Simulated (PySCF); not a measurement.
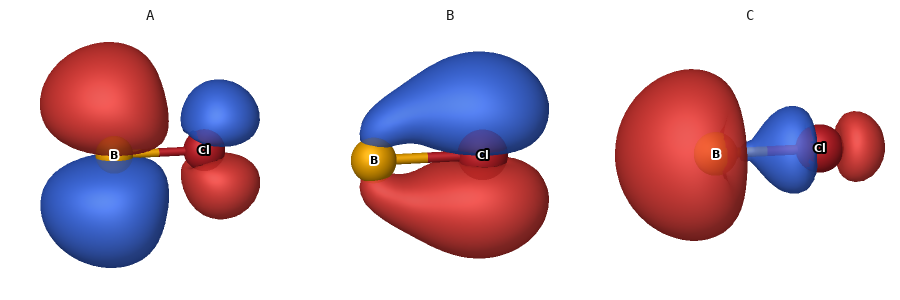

The picture shows: BCl. Three frontier orbitals, each drawn at the value that holds 80 % of its norm (red and blue are the two phases), in no order; of a degenerate pair one member is drawn.

Theory: PySCF, PBE0/def2-SVP, non-relativistic Hamiltonian with scalar-relativistic core potentials where named, at a bond length of 1.721 Å.

Name the orbitals and rank them from lowest to highest energy.

Answer. Orbital B: π, occupied, −11.02 eV; mainly on Cl (90 %).
Orbital C: σ, occupied, −7.34 eV; mainly on B (90 %).
Orbital A: π, empty, −1.77 eV; mainly on B (90 %).
